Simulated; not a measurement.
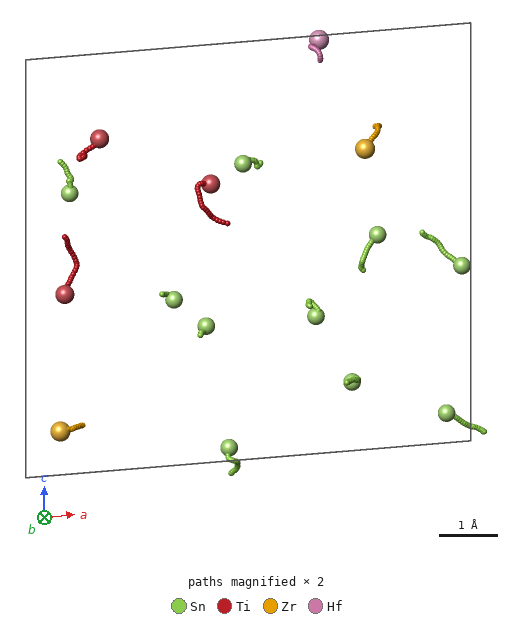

First-principles dynamics of an amorphous cell of composition HfZr₂Ti₃Sn₁₀ (16 atoms in the cell), 72 fs long. Dots mark each atom's position at evenly spaced times, in the colour of its element; spheres stand at the starting positions. The excursions are magnified 2 times. Seen along the b axis in the simulation cell.

Computed with an electronic-structure code, DFT PBE, scalar-relativistic, plane waves, PAW. Run with plane-wave cutoff 320 eV; k-point mesh 1 × 1 × 1; Fermi-Dirac smearing 0.138 eV; set temperature 1600 K; time step 3 fs.

Input
```yaml
crystal:
  lattice:
    - [7.760325, -0.194242, 0.304374]
    - [-0.194242, 7.286982, 0.168583]
    - [0.304374, 0.168583, 7.263136]
  atoms:
    - { symbol: Sn, position: [0.4881445579, 0.3068823812, 0.7083146797] }
    - { symbol: Sn, position: [0.3330555627, 0.5221349951, 0.3966228283] }
    - { symbol: Sn, position: [0.6521416839, 0.7601452098, 0.3289122501] }
    - { symbol: Sn, position: [0.4570385898, 0.6062119444, 0.0316684061] }
    - { symbol: Sn, position: [0.7906934412, 0.0745313989, 0.511761441] }
    - { symbol: Sn, position: [0.7333770901, 0.422282187, 0.1645120667] }
    - { symbol: Sn, position: [0.405530916, 0.1353643538, 0.3271782714] }
    - { symbol: Sn, position: [0.9457433423, 0.7470526796, 0.0711569006] }
    - { symbol: Sn, position: [0.0983931775, 0.1485185684, 0.6719993411] }
    - { symbol: Sn, position: [0.9803325982, 0.4284061556, 0.4209926645] }
    - { symbol: Ti, position: [0.0875677977, 0.8272460726, 0.4310142457] }
    - { symbol: Ti, position: [0.1658200486, 0.5288373652, 0.7965147646] }
    - { symbol: Ti, position: [0.4155450496, 0.8825408144, 0.6662519768] }
    - { symbol: Zr, position: [0.077546402, 0.1643576876, 0.1039826437] }
    - { symbol: Zr, position: [0.7624505197, 0.6367294161, 0.7197404846] }
    - { symbol: Hf, position: [0.659060722, 0.0433094324, 0.989644048] }
  symmetry: { detect: false }
basis:
  ecutwfc: 320
  xc_grid: 1
kpoints:
  mp_grid: { grid: [1, 1, 1], shift: [0.25, 0.25, 0.25] }
hamiltonian:
  xc: pbe
scf:
  occupations: { method: fermi_dirac, width: 0.1379 }
  lower_state_search: "off"
  convergence: { dr2_threshold: 1.0e-05 }
output:
  forces: true
  stress: true
md:
  timestep: 3.0
  n_steps: 24
  ensemble: nvt_langevin
  friction: 0.03
  temperature: 1600.0
  initial_velocities: maxwell_boltzmann
  seed: 28875
```

Launched with:
```bash
dft run input.yaml --threads 2 --pin off --max-ram 5120MiB --backend cpu --events-out ev --progress --plain --runs-dir out
```

How do the atoms move?

Answer. Root-mean-square distances from the starting positions over the second half, with the common drift of all atoms taken out: Ti 0.32 Å, Zr 0.26 Å, Sn 0.23 Å, Hf 0.22 Å. The run lasts only 72 fs, too short to tell vibration from diffusion. The mean temperature in the second half is 1368 K (standard deviation 128 K). The potential energy still changes at the end, so equilibrium isn't shown. The potential energy in the second half lies on average 67.8 meV per atom below the first frame. The mean pressure there is 0.1 GPa.

Limits of the set-up: the cutoff lies below the recommended one; the periodic images lie only 7.3 Å apart, so the values are limited by the cell's size.

The PBE dynamics run behind this (16 atoms in its input) took 69 s (wall time) on 2 threads of Arm Neoverse V1, with a peak memory of 0.59 GiB. The host was shared with other jobs. The program was a development build.
